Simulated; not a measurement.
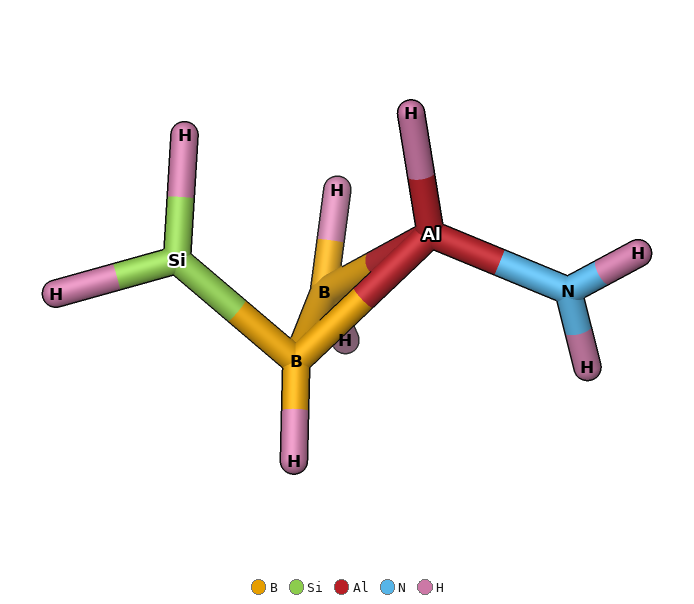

Starting geometry of the run.

Input:

```yaml
crystal:
  periodic: [false, false, false]
  atoms:
    - {symbol: B, position_ang: [-0.537733, -1.034782, -0.552770]}
    - {symbol: B, position_ang: [0.959835, -0.399918, -0.705267]}
    - {symbol: Si, position_ang: [1.413194, -1.493986, 0.740215]}
    - {symbol: Al, position_ang: [-0.341174, 0.956598, 0.481629]}
    - {symbol: N, position_ang: [-1.018306, 2.286274, -0.460916]}
    - {symbol: H, position_ang: [-1.165004, -1.401081, -1.502468]}
    - {symbol: H, position_ang: [-1.192158, -1.048399, 0.486552]}
    - {symbol: H, position_ang: [1.600624, -0.216681, -1.689367]}
    - {symbol: H, position_ang: [0.689404, -1.584750, 2.030020]}
    - {symbol: H, position_ang: [2.437301, -2.572318, 0.679405]}
    - {symbol: H, position_ang: [-0.364792, 1.038759, 2.057892]}
    - {symbol: H, position_ang: [-1.039148, 2.307373, -1.467853]}
    - {symbol: H, position_ang: [-1.421443, 3.128312, -0.082274]}
basis:
  gaussian: {orbitals: def2-SVP}
hamiltonian: {xc: {name: PBE}}
md: {timestep: 1 fs, n_steps: 30, ensemble: nve, temperature: 1000, initial_velocities: maxwell_boltzmann, seed: 288}
```

Command:

```sh
dft run in.yaml --threads 4 --pin off --events-out ev --progress --plain --max-ram 10444MiB
```

Result (its end):

```
mean field -17427.12622764 eV, -640.4350763354 hartree, gradient 1.1e-5 eV, S^2 0.000000; 1 other end points of the search recorded, 0 dependent functions left out
the calculation of the forces begins
reference -17427.12627338 eV, -640.4350780161 hartree; 26, 26 occupied and 92, 92 virtual orbitals, 1333 factors
md step    30: t =    30.00 fs  T =   503.1 K  F+E_penalty+E_count = -17427.12622764 eV  E_kin = 0.715331 eV  conserved = -17426.41089635 eV  (29 SCF iters)
Total energy: -17427.12627338 eV, -640.4350780161 hartree
Atom 0 at    -0.640927    -1.125935    -0.581079 Å, force     0.842224     1.399197     1.061186 eV/Å
Atom 1 at     0.859710    -0.453630    -0.633603 Å, force    -0.763148    -0.497020     2.644781 eV/Å
Atom 2 at     1.588538    -1.585762     0.736411 Å, force     0.601733     1.074769    -2.891094 eV/Å
Atom 3 at    -0.491917     1.044356     0.538034 Å, force     0.185062    -0.776128     0.149516 eV/Å
Atom 4 at    -0.926605     2.393975    -0.550588 Å, force    -0.081737     0.632462    -0.853081 eV/Å
Atom 5 at    -1.204888    -1.072188    -1.594325 Å, force    -0.640777    -0.520110    -1.432976 eV/Å
Atom 6 at    -1.373658    -1.137302     0.356237 Å, force    -0.612452    -0.446133     0.957128 eV/Å
Atom 7 at     1.433380    -0.277167    -1.575364 Å, force     1.449137     0.706784    -2.301895 eV/Å
Atom 8 at     0.924580    -1.841910     1.912036 Å, force    -1.361152    -0.641206     2.567857 eV/Å
Atom 9 at     2.701825    -2.571486     0.537149 Å, force     0.083088    -0.148115     0.005877 eV/Å
Atom 10 at    -0.815492     1.124958     2.174695 Å, force     0.216372    -0.068870    -0.861534 eV/Å
Atom 11 at    -0.700385     2.377588    -1.572722 Å, force    -0.170997    -0.121522     0.865872 eV/Å
Atom 12 at    -1.364877     3.313700    -0.348504 Å, force     0.252648    -0.594109     0.088362 eV/Å
Dipole moment:     0.098052     0.219846     0.068934 e Å
```

The run converged.

Time and hardware: the run behind this (13 atoms in its input) took 39 s of wall time on 4 threads of Arm Neoverse V2. The host was shared, and the program was a development build.
